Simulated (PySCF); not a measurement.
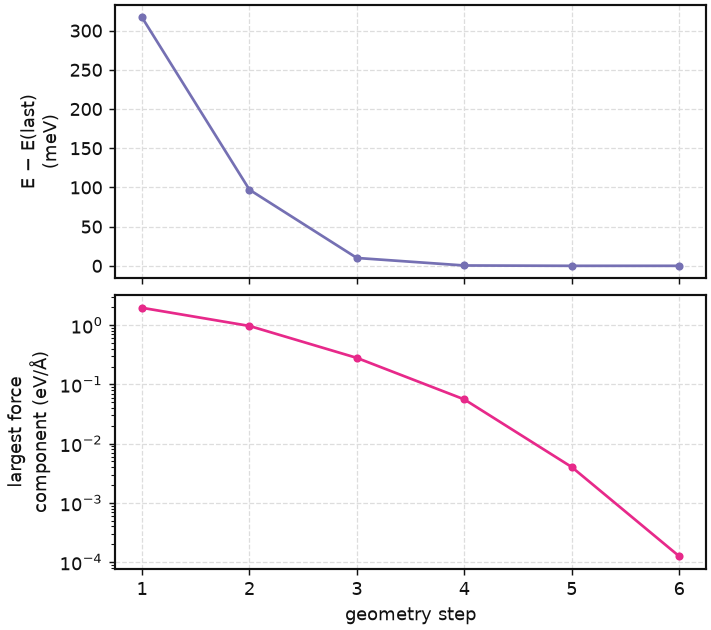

History of a geometry optimisation. The start has point group D∞h, which is kept. A held symmetry can leave a saddle point.

System: ClCr2 molecule (charge +1), multiplicity 11.
Method: PySCF 2.14.0, UKS-based PBE0, Cl def2-SVP, Cr def2-SVP; non-relativistic Hamiltonian; density fitting.

Question: How did it end, and what did it gain?

Answer: The optimisation met its thresholds at geometry 6, counting the start as the first. The energy fell by about 320 meV from the first step to the last. The largest force component goes from about 2 eV/Å at the start to 1.3 × 10⁻⁴ eV/Å at the end.

Time and hardware: the PySCF run behind this (3 atoms in its input) took 8.6 s of wall time on 4 threads (processor not recorded).
